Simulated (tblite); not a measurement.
**C₃H₁₀OSeSi₂: saddle-point search**

The run: saddle-point search of C₃H₁₀OSeSi₂. Method and program: GFN2-xTB saddle search (eigenvector following) and harmonic vibrations, gas phase (tblite 0.8.0).

The run did not end well.

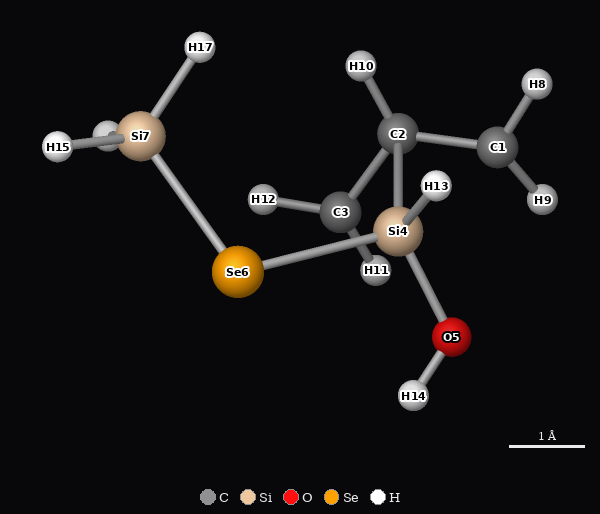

*The input geometry (ball-and-stick view, seen at a tilt; atoms are numbered from 1 in the order of the input).*

## Outcome

```csv
quantity,value
outcome,not converged
total energy,−606.5582 eV
point group,C1
hardware,"1 CPU thread, shared host"
wall time,20 s
peak memory,0.2 GiB
```

The run did not converge. At least one of its steps failed, so the values that rest on that step are not results.

## The input
```
{"job": {"xc": "GFN2-xTB", "basis": "xTB", "kind": "saddle"}, "charge": 0, "multiplicity": 1}
C      1.999216    -0.642943     0.904464
C      1.402043     0.424091     0.208080
C      0.986378     0.296606    -1.115770
Si     0.002970    -1.111606     0.328950
O      0.389268    -2.460828    -0.469254
Se    -2.175181    -0.538862    -0.433379
Si    -2.448378     1.674939     0.001501
H      2.269884    -0.485590     1.933628
H      2.651258    -1.303610     0.360237
H      1.039586     1.266668     0.783840
H      1.549401    -0.336557    -1.782798
H      0.469920     1.117432    -1.585464
H     -0.385830    -1.425497     1.716799
H     -0.247786    -2.786196    -1.104138
H     -3.885327     1.897358    -0.004908
H     -1.774791     2.446340    -1.040895
H     -1.842632     1.968256     1.299108
```

The first line tells a small driver script what to run in tblite; the rest is the geometry in Å.

Run as:
```bash
OMP_NUM_THREADS=1 python <driver script> task.json out
```

## Log
```
step      E/eV     max force
  0    -604.83976   0.2435
  1    -604.85266   0.3292
  2    -604.88218   0.5637
  3    -604.88148   0.4996
  4    -604.92909   0.6542
  5    -604.98516   0.7383
  6    -605.03131   0.7461
  7    -605.06874   0.7474
  8    -605.11740   0.7183
  9    -605.19991   0.6785
 10    -605.32105   0.5849
 11    -605.46105   0.4354
 12    -605.58765   0.4346
 13    -605.69982   0.4487
 14    -605.83880   0.5383
 15    -605.96210   0.4034
 16    -606.07279   0.3607
 17    -606.18026   0.4017
 18    -606.27987   0.2539
 19    -606.34975   0.2717
 20    -606.41442   0.1815
 21    -606.45998   0.2373
 22    -606.49324   0.2209
 23    -606.50854   0.4202
 24    -606.50079   0.2510
 25    -606.50618   0.2624
 26    -606.51134   0.2167
 27    -606.51695   0.2244
 28    -606.52165   0.1491
 29    -606.52499   0.3433
 30    -606.52412   0.2942
 31    -606.52311   0.1081
 32    -606.52464   0.1030
 33    -606.52668   0.1139
 34    -606.52886   0.1101
 35    -606.53092   0.0334
 36    -606.53339   0.0641
 37    -606.53234   0.0317
 38    -606.53375   0.0440
 39    -606.53530   0.0272
 40    -606.53624   0.0314
 41    -606.53713   0.0177
 42    -606.53815   0.0289
 43    -606.53892   0.0428
 44    -606.53962   0.0287
 45    -606.54096   0.0801
 46    -606.54015   0.0173
 47    -606.54113   0.0210
 48    -606.54225   0.0250
 49    -606.54321   0.0227
 50    -606.54447   0.0467
 51    -606.54353   0.0175
 52    -606.54393   0.0168
 53    -606.54463   0.0258
 54    -606.54489   0.0295
 55    -606.54492   0.0270
 56    -606.54546   0.0298
 57    -606.54582   0.0589
 58    -606.54576   0.0164
 59    -606.54620   0.0181
 60    -606.54675   0.0202
 61    -606.54728   0.0162
 62    -606.54808   0.0287
 63    -606.54895   0.0357
 64    -606.54983   0.0355
 65    -606.55102   0.0583
 66    -606.55325   0.0412
 67    -606.55640   0.0713
 68    -606.55850   0.1459
 69    -606.55726   0.0475
 70    -606.55825   0.0500
lowest wavenumbers (cm-1): 12.0 34.9 58.9 90.3 118.2 146.4
```

## Trajectory as extended XYZ (Å, eV, eV/Å), 12 frames, from step=0 to step=70
```
17
Properties=species:S:1:pos:R:3:forces:R:3 step=0 energy=-604.83976
C     1.9992   -0.6429    0.9045   -0.1980  -0.0280  -0.0490
C     1.4020    0.4241    0.2081    0.0080   0.0070  -0.0070
C     0.9864    0.2966   -1.1158    0.0810   0.1240  -0.1420
Si    0.0030   -1.1116    0.3289    0.1320  -0.0760   0.1900
O     0.3893   -2.4608   -0.4693   -0.0090  -0.0020   0.0060
Se   -2.1752   -0.5389   -0.4334   -0.0130   0.0140   0.0060
Si   -2.4484    1.6749    0.0015    0.0070  -0.0200   0.0010
H     2.2699   -0.4856    1.9336    0.0110  -0.0080   0.0140
H     2.6513   -1.3036    0.3602    0.0000  -0.0130   0.0040
H     1.0396    1.2667    0.7838   -0.0100  -0.0040  -0.0100
H     1.5494   -0.3366   -1.7828   -0.0080  -0.0030   0.0140
H     0.4699    1.1174   -1.5855    0.0010   0.0140  -0.0060
H    -0.3858   -1.4255    1.7168   -0.0130   0.0130  -0.0100
H    -0.2478   -2.7862   -1.1041    0.0060  -0.0150  -0.0130
H    -3.8853    1.8974   -0.0049    0.0090  -0.0050   0.0030
H    -1.7748    2.4463   -1.0409   -0.0020   0.0130   0.0030
H    -1.8426    1.9683    1.2991    0.0000  -0.0100  -0.0030
17
Properties=species:S:1:pos:R:3:forces:R:3 step=6 energy=-605.03131
C     1.9357   -0.7082    0.8939   -0.3150  -0.1280  -0.0940
C     1.4074    0.4391    0.1779   -0.0130   0.1710  -0.1410
C     1.0689    0.3820   -1.1340    0.3720   0.4080  -0.1960
Si    0.0462   -1.1721    0.4345    0.1550  -0.5260   0.5060
O     0.3961   -2.4566   -0.4694   -0.0130  -0.0450  -0.0770
Se   -2.1394   -0.5413   -0.4695    0.2970   0.0220   0.0300
Si   -2.4599    1.6591   -0.0141    0.0380  -0.0090   0.0110
H     2.2668   -0.5175    1.9093   -0.1580  -0.0120  -0.1510
H     2.6432   -1.3259    0.3555   -0.0390   0.0990  -0.0330
H     1.0597    1.2599    0.7910   -0.0300   0.0790  -0.0820
H     1.5365   -0.3287   -1.7932   -0.0770  -0.0120  -0.0060
H     0.4667    1.1511   -1.5784    0.0940   0.1520  -0.1460
H    -0.4482   -1.3490    1.7822   -0.2490  -0.1290   0.3650
H    -0.2399   -2.7689   -1.1125   -0.0890  -0.0320   0.0040
H    -3.8969    1.8840    0.0428    0.0330  -0.0500  -0.0070
H    -1.8381    2.4486   -1.0761   -0.0060   0.0010   0.0090
H    -1.8047    1.9442    1.2602    0.0000   0.0110   0.0090
17
Properties=species:S:1:pos:R:3:forces:R:3 step=12 energy=-605.58765
C     1.8663   -0.7560    0.8212   -0.1630   0.1960  -0.1150
C     1.4419    0.4934    0.1305    0.0830   0.0450   0.0870
C     1.2185    0.5342   -1.1743    0.0780   0.1610  -0.1990
Si    0.0558   -1.3862    0.6591   -0.0740  -0.2500   0.0850
O     0.2970   -2.5447   -0.4358   -0.1280  -0.1780   0.0360
Se   -1.9832   -0.5525   -0.3833    0.1770   0.0460   0.0530
Si   -2.4779    1.6385   -0.0265    0.0360  -0.0200   0.0540
H     2.2624   -0.5945    1.8219   -0.1890   0.0460  -0.1000
H     2.5887   -1.3375    0.2492   -0.2110   0.0560  -0.0120
H     1.0767    1.2663    0.7925    0.0670   0.1780  -0.1080
H     1.5639   -0.2635   -1.8133   -0.0430   0.0920  -0.0160
H     0.6353    1.3147   -1.6274    0.2810   0.2140  -0.1380
H    -0.4833   -1.3197    2.0141   -0.0990  -0.3990   0.1410
H    -0.3426   -2.6821   -1.1429    0.0280  -0.1280   0.2040
H    -3.9319    1.7816   -0.0470    0.1040  -0.1070   0.0060
H    -1.8724    2.4079   -1.1075    0.0320   0.0190   0.0060
H    -1.9152    1.9999    1.2694    0.0200   0.0290   0.0170
17
Properties=species:S:1:pos:R:3:forces:R:3 step=19 energy=-606.34975
C     1.6040   -0.6322    0.7433   -0.0960   0.0450  -0.0310
C     1.3792    0.6736    0.0701   -0.0320   0.0590  -0.0240
C     1.2858    0.7802   -1.2439    0.0010   0.1150  -0.0840
Si   -0.0958   -1.5242    0.7236    0.0220  -0.1320  -0.0950
O     0.1469   -2.8768   -0.1390    0.0160   0.0260   0.2700
Se   -1.8308   -0.6040   -0.5294    0.0160   0.0010  -0.0140
Si   -2.2887    1.5588   -0.0085    0.0350   0.0130   0.0240
H     1.9951   -0.5149    1.7518   -0.0940   0.0480  -0.0200
H     2.3084   -1.2471    0.1820   -0.0610   0.0390  -0.0020
H     1.1376    1.5052    0.7194    0.0610   0.0480  -0.0550
H     1.5036   -0.0668   -1.8771   -0.0260   0.0920  -0.0230
H     0.9778    1.6891   -1.7341    0.1840   0.0020   0.0120
H    -0.6470   -1.6595    2.0678   -0.0060  -0.2050  -0.0150
H    -0.3239   -2.9599   -0.9669   -0.0740  -0.1710  -0.0080
H    -3.7348    1.6445    0.1651    0.0310  -0.0260   0.0130
H    -1.8470    2.3604   -1.1429    0.0200   0.0220   0.0320
H    -1.5703    1.8736    1.2188    0.0040   0.0240   0.0200
17
Properties=species:S:1:pos:R:3:forces:R:3 step=25 energy=-606.50618
C     1.4789   -0.5799    0.7031   -0.0210   0.0180  -0.0070
C     1.3500    0.7666    0.0792   -0.0160   0.0440   0.0120
C     1.2659    0.9543   -1.2270   -0.0020   0.0410  -0.0610
Si   -0.1558   -1.5830    0.6878   -0.0040  -0.0290  -0.0080
O     0.1556   -2.9929   -0.0456   -0.1290  -0.0410  -0.1640
Se   -1.8763   -0.6931   -0.5731    0.0050   0.0060  -0.0170
Si   -2.1778    1.5030   -0.0528   -0.0050   0.0180   0.0180
H     1.8340   -0.4934    1.7285   -0.0200   0.0060  -0.0160
H     2.2068   -1.1770    0.1529   -0.0150   0.0080  -0.0040
H     1.2803    1.6093    0.7584    0.0090  -0.0570  -0.0480
H     1.3312    0.1219   -1.9126   -0.0060   0.0840   0.0210
H     1.1377    1.9322   -1.6635    0.0500  -0.0710   0.0320
H    -0.6818   -1.8219    2.0295   -0.0070  -0.0010  -0.0090
H    -0.3925   -3.2787   -0.7819    0.1330   0.0090   0.2260
H    -3.5941    1.6419    0.2789    0.0500  -0.0110  -0.0080
H    -1.8325    2.2618   -1.2492    0.0040  -0.0030   0.0470
H    -1.3297    1.8290    1.0872   -0.0260  -0.0190  -0.0150
17
Properties=species:S:1:pos:R:3:forces:R:3 step=31 energy=-606.52311
C     1.4493   -0.5713    0.6892   -0.0020   0.0060  -0.0050
C     1.3500    0.7861    0.0828   -0.0020   0.0130  -0.0020
C     1.2433    1.0024   -1.2176    0.0060   0.0050  -0.0120
Si   -0.1774   -1.5830    0.6602   -0.0030  -0.0110  -0.0080
O     0.1866   -3.0017   -0.0297   -0.0550  -0.0110  -0.0590
Se   -1.8742   -0.7102   -0.6367    0.0070   0.0040  -0.0130
Si   -2.1424    1.4793   -0.0667   -0.0040   0.0010   0.0080
H     1.7921   -0.4979    1.7196    0.0000  -0.0020  -0.0090
H     2.1807   -1.1670    0.1426   -0.0040   0.0010  -0.0090
H     1.3452    1.6211    0.7731   -0.0020  -0.0220  -0.0180
H     1.2451    0.1859   -1.9228    0.0090   0.0310   0.0100
H     1.1635    1.9940   -1.6295    0.0140  -0.0140   0.0060
H    -0.7307   -1.8000    1.9962   -0.0070   0.0140  -0.0080
H    -0.4014   -3.4000   -0.6717    0.0450   0.0070   0.0980
H    -3.5437    1.6275    0.3136    0.0090  -0.0100  -0.0080
H    -1.8249    2.2576   -1.2564    0.0060   0.0060   0.0230
H    -1.2610    1.7771    1.0538   -0.0170  -0.0170   0.0050
17
Properties=species:S:1:pos:R:3:forces:R:3 step=38 energy=-606.53375
C     1.4236   -0.5437    0.6920    0.0030   0.0000  -0.0050
C     1.3487    0.7991    0.0489    0.0000   0.0000  -0.0040
C     1.2619    0.9847   -1.2575    0.0060   0.0030  -0.0010
Si   -0.1924   -1.5656    0.6175   -0.0010   0.0020  -0.0010
O     0.2288   -2.9665   -0.0735   -0.0310  -0.0220  -0.0120
Se   -1.8700   -0.6916   -0.6988    0.0050   0.0040  -0.0080
Si   -2.1357    1.4670   -0.0204    0.0010  -0.0010   0.0010
H     1.7197   -0.4432    1.7346    0.0050  -0.0030  -0.0100
H     2.1807   -1.1495    0.1935   -0.0050   0.0010  -0.0080
H     1.3520    1.6514    0.7166   -0.0070  -0.0030  -0.0010
H     1.2558    0.1521   -1.9423    0.0120   0.0060  -0.0030
H     1.2069    1.9668   -1.6941    0.0040   0.0020   0.0010
H    -0.7791   -1.7920    1.9389   -0.0040   0.0130  -0.0010
H    -0.3995   -3.4805   -0.5782    0.0210   0.0140   0.0360
H    -3.5454    1.6110    0.3259   -0.0030  -0.0070  -0.0060
H    -1.7691    2.3150   -1.1463    0.0040   0.0020   0.0170
H    -1.2870    1.6855    1.1434   -0.0130  -0.0110   0.0070
17
Properties=species:S:1:pos:R:3:forces:R:3 step=44 energy=-606.53962
C     1.3894   -0.4926    0.7103    0.0130   0.0030  -0.0010
C     1.3390    0.8044   -0.0254   -0.0020   0.0040  -0.0250
C     1.3384    0.9019   -1.3445    0.0070  -0.0070   0.0250
Si   -0.2076   -1.5390    0.5877    0.0040  -0.0040   0.0020
O     0.2438   -2.9276   -0.1087   -0.0060   0.0030   0.0080
Se   -1.8550   -0.6427   -0.7500    0.0020  -0.0040  -0.0030
Si   -2.1544    1.4540    0.0852    0.0040   0.0170   0.0100
H     1.6126   -0.3180    1.7619    0.0010  -0.0060  -0.0280
H     2.1864   -1.1171    0.3051   -0.0140   0.0120  -0.0020
H     1.2812    1.6988    0.5831   -0.0100  -0.0200  -0.0150
H     1.3915    0.0261   -1.9719    0.0120   0.0210   0.0130
H     1.2956    1.8521   -1.8488    0.0010  -0.0080   0.0070
H    -0.8247   -1.7855    1.8919    0.0020   0.0070   0.0000
H    -0.3712   -3.4536   -0.6158   -0.0040  -0.0010   0.0080
H    -3.5829    1.5822    0.3517    0.0120   0.0000  -0.0080
H    -1.7034    2.3987   -0.9287    0.0000  -0.0120   0.0230
H    -1.3788    1.5580    1.3168   -0.0220  -0.0060  -0.0130
17
Properties=species:S:1:pos:R:3:forces:R:3 step=50 energy=-606.54447
C     1.3559   -0.4487    0.7233    0.0090   0.0060  -0.0010
C     1.2965    0.8020   -0.0879    0.0020   0.0110  -0.0420
C     1.3939    0.8294   -1.4069    0.0040  -0.0140   0.0410
Si   -0.2085   -1.5403    0.5858    0.0000  -0.0070   0.0010
O     0.2677   -2.8868   -0.1738   -0.0080   0.0060   0.0080
Se   -1.9000   -0.6320   -0.6877    0.0020   0.0000   0.0010
Si   -2.1562    1.4620    0.1706   -0.0020   0.0030   0.0030
H     1.5282   -0.2080    1.7711    0.0030  -0.0060  -0.0210
H     2.1854   -1.0709    0.3870   -0.0100   0.0090  -0.0030
H     1.1385    1.7221    0.4635   -0.0040  -0.0370  -0.0280
H     1.5449   -0.0736   -1.9780    0.0080   0.0380   0.0260
H     1.3348    1.7474   -1.9662    0.0030  -0.0100   0.0050
H    -0.7936   -1.8581    1.8895    0.0030   0.0060  -0.0040
H    -0.3395   -3.4033   -0.6998   -0.0020   0.0010   0.0080
H    -3.5938    1.6534    0.3172    0.0030   0.0000  -0.0050
H    -1.5730    2.4087   -0.7712    0.0010  -0.0030   0.0110
H    -1.4811    1.4966    1.4635   -0.0100  -0.0040   0.0010
17
Properties=species:S:1:pos:R:3:forces:R:3 step=57 energy=-606.54582
C     1.3092   -0.3918    0.7521    0.0170   0.0070   0.0010
C     1.2697    0.7883   -0.1607    0.0090   0.0020  -0.0540
C     1.4797    0.7212   -1.4650   -0.0010  -0.0100   0.0580
Si   -0.2095   -1.5388    0.5765    0.0020  -0.0130  -0.0010
O     0.2979   -2.8111   -0.2840   -0.0130   0.0090   0.0090
Se   -1.9679   -0.6186   -0.5954    0.0030  -0.0010   0.0010
Si   -2.1811    1.4768    0.2717   -0.0010  -0.0030   0.0010
H     1.3947   -0.0639    1.7871    0.0030  -0.0100  -0.0320
H     2.1791   -1.0091    0.5271   -0.0200   0.0160   0.0000
H     1.0226    1.7375    0.3017    0.0030  -0.0370  -0.0250
H     1.7203   -0.2132   -1.9479    0.0020   0.0390   0.0240
H     1.4268    1.5903   -2.0986    0.0040  -0.0120   0.0110
H    -0.7435   -1.9693    1.8697    0.0030   0.0070  -0.0080
H    -0.2984   -3.3018   -0.8462    0.0000   0.0040   0.0090
H    -3.6159    1.7120    0.3588   -0.0060  -0.0010   0.0010
H    -1.5307    2.4137   -0.6356   -0.0010   0.0040   0.0010
H    -1.5531    1.4779    1.5887   -0.0020  -0.0020   0.0040
17
Properties=species:S:1:pos:R:3:forces:R:3 step=63 energy=-606.54895
C     1.2913   -0.3735    0.7510    0.0050   0.0040  -0.0020
C     1.2606    0.7738   -0.2016    0.0060   0.0040  -0.0350
C     1.5634    0.6797   -1.4851    0.0000  -0.0070   0.0350
Si   -0.2171   -1.5327    0.5734   -0.0010  -0.0020   0.0000
O     0.2902   -2.7806   -0.3210   -0.0050   0.0000   0.0030
Se   -2.0013   -0.6088   -0.5565    0.0010   0.0010  -0.0010
Si   -2.2115    1.4825    0.3216   -0.0020   0.0010   0.0020
H     1.3498   -0.0105    1.7756    0.0030  -0.0040  -0.0110
H     2.1694   -0.9909    0.5656   -0.0060   0.0030  -0.0030
H     0.9342    1.7215    0.2116    0.0020  -0.0250  -0.0170
H     1.8832   -0.2541   -1.9196    0.0020   0.0260   0.0160
H     1.5098    1.5257   -2.1485    0.0040  -0.0040   0.0040
H    -0.7272   -1.9962    1.8640   -0.0010   0.0050  -0.0010
H    -0.3062   -3.2558   -0.8961   -0.0020   0.0000   0.0050
H    -3.6462    1.7113    0.4291    0.0000  -0.0020   0.0020
H    -1.5792    2.4260   -0.5926   -0.0040   0.0010   0.0040
H    -1.5632    1.4827    1.6291   -0.0030  -0.0010  -0.0010
17
Properties=species:S:1:pos:R:3:forces:R:3 step=70 energy=-606.55825
C     1.2906   -0.3836    0.7047    0.0010   0.0020  -0.0010
C     1.2540    0.7434   -0.2690    0.0070   0.0130  -0.0410
C     1.7372    0.6843   -1.4978   -0.0030  -0.0160   0.0380
Si   -0.2432   -1.5158    0.5765    0.0000  -0.0070   0.0000
O     0.2232   -2.7906   -0.3015    0.0000   0.0110   0.0110
Se   -2.0298   -0.5831   -0.5439    0.0030   0.0000  -0.0020
Si   -2.2777    1.4845    0.3806   -0.0010   0.0020   0.0030
H     1.3697    0.0013    1.7202    0.0000  -0.0010  -0.0060
H     2.1570   -1.0155    0.5151   -0.0020   0.0030   0.0000
H     0.7582    1.6438    0.0787    0.0200  -0.0390  -0.0240
H     2.2275   -0.2024   -1.8688   -0.0170   0.0410   0.0230
H     1.6667    1.5152   -2.1786    0.0050  -0.0060   0.0000
H    -0.7408   -1.9426    1.8849    0.0000   0.0050  -0.0050
H    -0.3888   -3.2558   -0.8679   -0.0070  -0.0040  -0.0010
H    -3.7127    1.6648    0.5553    0.0020  -0.0020   0.0020
H    -1.7198    2.4627   -0.5464   -0.0040   0.0000   0.0060
H    -1.5712    1.4895    1.6579   -0.0030  -0.0020  -0.0020
```

Hardware used: one thread of Arm Neoverse V1. The machine was shared with other jobs.
